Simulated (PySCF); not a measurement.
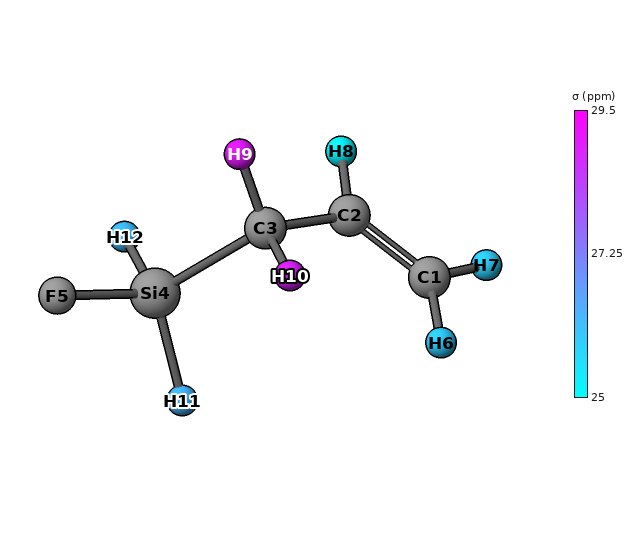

Atoms are coloured by their isotropic NMR shieldings (H only, the others grey). The computed structure is the end point of a PBE0-D3(BJ)/def2-SVP optimisation. No frequency run is at hand to confirm it as a minimum. Properties computed with GIAO PBE/pcSseg-2 NMR shielding, non-relativistic, gas phase (PySCF 2.14.0).

**Which H atom is the most shielded (lowest chemical shift)?**

H9 (29.01 ppm).

**Which H atom is the least shielded (highest chemical shift)?**

H8 (25.18 ppm).

**How wide is the range of H shifts?**

3.83 ppm.

Give the isotropic NMR shieldings of the H atoms atom by atom.

```json
{"atom": "H6", "σ (ppm)": "25.86"}
{"atom": "H7", "σ (ppm)": "25.81"}
{"atom": "H8", "σ (ppm)": "25.18"}
{"atom": "H9", "σ (ppm)": "29.01"}
{"atom": "H10", "σ (ppm)": "28.90"}
{"atom": "H11", "σ (ppm)": "26.23"}
{"atom": "H12", "σ (ppm)": "26.11"}
```

Timing: the PBE/pcSseg-2 NMR shielding run behind this (12 atoms in its input) took 54 s of wall time on one thread (processor not recorded).
